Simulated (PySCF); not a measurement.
C3H7NO2: excited-state calculation

System: C3H7NO2 (2-methoxyacetamide), SMILES COCC(N)=O.
Method: TDDFT PBE0/def2-SVPD, vertical, gas phase, core orbitals frozen in the response (PySCF 2.14.0).

The geometry comes from this level: GFN2-xTB, MD frame at 250 fs, 300 K. It belongs to a series of runs on one base structure; here: MD frame at 250 fs, 300 K.

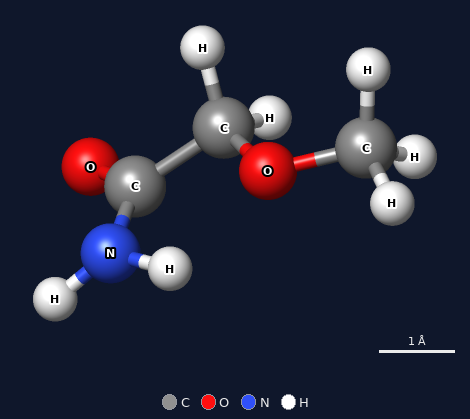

**Figure 1.** The input geometry (ball-and-stick view, seen at a tilt). Bond lengths as drawn: C–C 1.48 Å, C–H 1.06 to 1.13 Å, C–N 1.34 Å, C–O 1.24 to 1.38 Å and H–N 1.01 to 1.05 Å.

**Input**
```
{"job": {"kind": "uv", "xc": "PBE0", "basis": "def2-SVPD", "nstates": 5, "ntriplets": 0}, "charge": 0, "multiplicity": 1}
C     -1.849900     0.138400    -0.938700
O     -0.552600     0.448700    -0.637400
C      0.046800    -0.367200     0.296100
C      1.515100    -0.283200     0.144900
N      1.884900     0.722400    -0.660000
O      2.240200    -1.050200     0.789700
H     -2.061200     0.735400    -1.873700
H     -2.450400     0.412500    -0.058900
H     -2.072000    -0.864500    -1.203600
H     -0.232200    -1.435500     0.289600
H     -0.240800    -0.156700     1.360600
H      2.878800     0.724400    -0.855000
H      1.097300     1.044900    -1.277800
```

The first line tells a small driver script what to run in PySCF; the rest is the geometry in Å.

Run on 1 CPU thread, shared host.

Run as:
```bash
OMP_NUM_THREADS=1 python <driver script> task.json out
```

**Output**
```
coarse grid: 10832 points
cycle   1  E = -322.9347662477  dE =  9.777e-01  |g| = 8.691e-01  |ddm| = 4.829e+00
cycle   2  E = -322.4074164762  dE =  5.273e-01  |g| = 1.821e+00  |ddm| = 2.922e+00
cycle   3  E = -323.0768469705  dE = -6.694e-01  |g| = 2.466e-01  |ddm| = 2.122e+00
cycle   4  E = -323.0876621892  dE = -1.082e-02  |g| = 9.941e-02  |ddm| = 4.162e-01
cycle   5  E = -323.0895244488  dE = -1.862e-03  |g| = 1.707e-02  |ddm| = 1.233e-01
cycle   6  E = -323.0895856251  dE = -6.118e-05  |g| = 4.916e-03  |ddm| = 2.726e-02
cycle   7  E = -323.0895904179  dE = -4.793e-06  |g| = 1.138e-03  |ddm| = 6.221e-03
final grid: 104640 points
cycle   8  E = -323.1407718207  dE = -1.662e-05  |g| = 1.436e-02  |ddm| = 9.497e-02
cycle   9  E = -323.1406754270  dE =  9.639e-05  |g| = 2.648e-02  |ddm| = 3.950e-02
cycle  10  E = -323.1408101775  dE = -1.348e-04  |g| = 3.142e-03  |ddm| = 2.615e-02
cycle  11  E = -323.1408120319  dE = -1.854e-06  |g| = 3.372e-04  |ddm| = 2.951e-03
cycle  12  E = -323.1408120535  dE = -2.164e-08  |g| = 1.400e-04  |ddm| = 5.281e-04
cycle  13  E = -323.1408120580  dE = -4.504e-09  |g| = 1.892e-05  |ddm| = 2.208e-04
cycle  14  E = -323.1408120581  dE = -8.174e-11  |g| = 6.274e-06  |ddm| = 3.891e-05
```

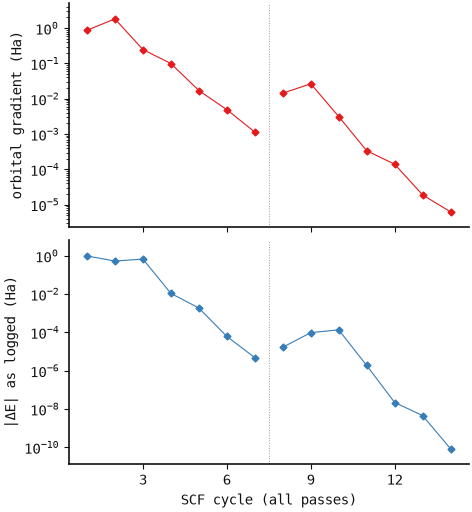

**Figure 2.** Convergence of the self-consistent field: orbital gradient and size of the energy change against the SCF cycle. The dotted line marks the change from a coarse to the final integration grid. The first 7 cycles use a coarse grid, the final grid takes over at cycle 8, and the field converges after 14 cycles in all.

```
converged SCF energy = -323.1408120581

Static polarisability (au): isotropic 54.864, principal 42.403 57.676 64.512

Singlet excitations
state   eV       nm        f      main configurations
  1   5.5252    224.4   0.00101   H->L 0.59, H->L+1 0.35
  2   6.6655    186.0   0.01953   H->L+1 0.53, H->L 0.34
  3   7.0492    175.9   0.01321   H-1->L+1 0.52, H-1->L 0.36
  4   7.1294    173.9   0.05236   H-1->L 0.42, H-1->L+1 0.31, H->L+2 0.09
  5   7.4435    166.6   0.00608   H->L+2 0.50, H-2->L 0.34
```

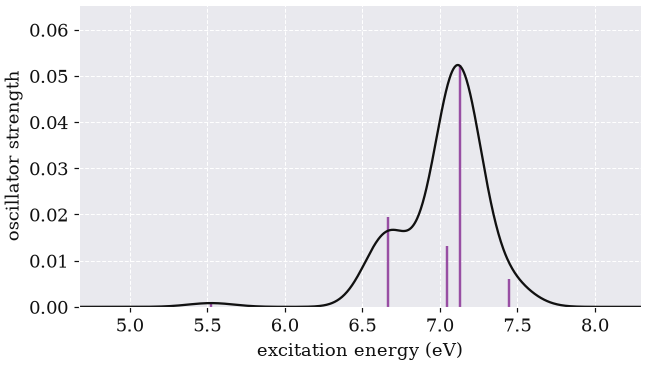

**Figure 3.** Computed excitations as sticks (degenerate states added up, dark ones marked on the axis), with a Gaussian envelope of 0.35 eV full width at half maximum, scaled to the tallest. Of the 5 states the lowest lies at 5.53 eV (f = 0.001); the strongest line is at 7.13 eV, or 174 nm (f = 0.052).

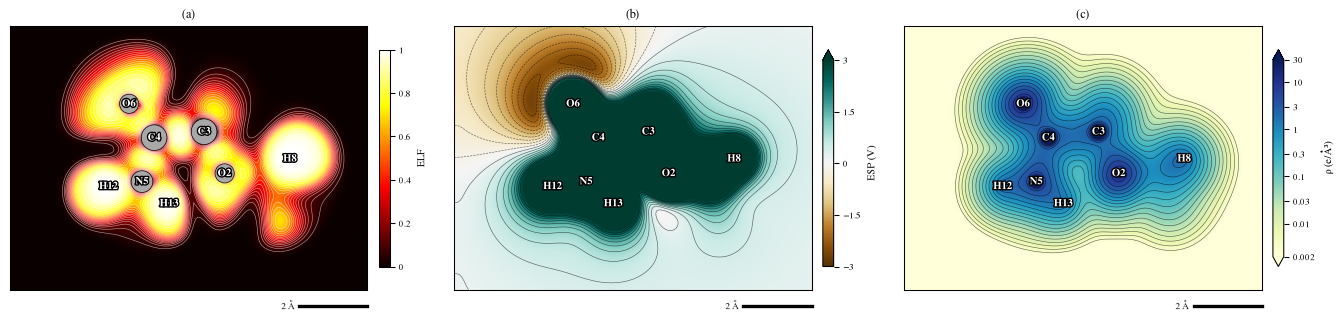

**Figure 4.** (a) electron localisation function; (b) molecular electrostatic potential; (c) total electron density on the plane of atoms C3, C4 and O6. Grey discs, where drawn, cover atomic cores. The plane passes through O, C, N and H nuclei. C–O (1.24 Å): ρ at the midpoint is about 3.1 e/Å³; the ELF peaks at about 0.85 between the atoms (a multiple bond by its length, whose ELF region spreads away from the axis). C–N (1.34 Å): ρ at the midpoint is about 2.5 e/Å³; the ELF peaks at about 0.90 between the atoms, as expected for localised, shared-pair bonding.

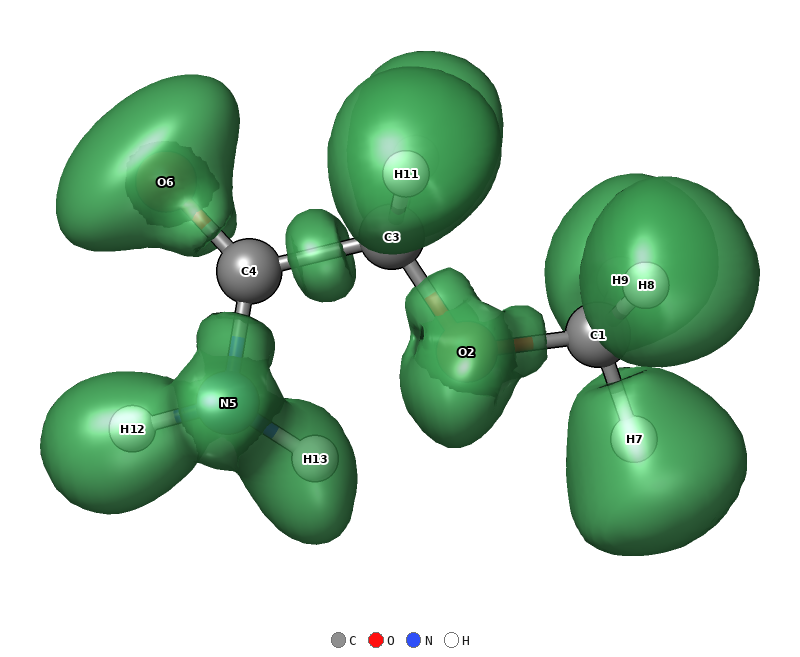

**Figure 5.** Isosurface of the electron localisation function at 0.75 (green), seen face on. Only the valence region is drawn (cores and ρ < 0.01 e/Å³ removed). Profiles from the grid: C–O (1.24 Å): the ELF peaks at about 0.85 between the atoms; a multiple bond by its length, whose ELF region spreads away from the axis.

**Key numbers**

```tsv
quantity	value
outcome	converged
total energy	−323.140812 hartree
HOMO	−7.27 eV
LUMO	0.36 eV
dipole moment	4.13 D
mean polarisability	54.86 a.u.
lowest excitation	5.53 eV
wall time	27 s
peak memory	0.75 GiB
```
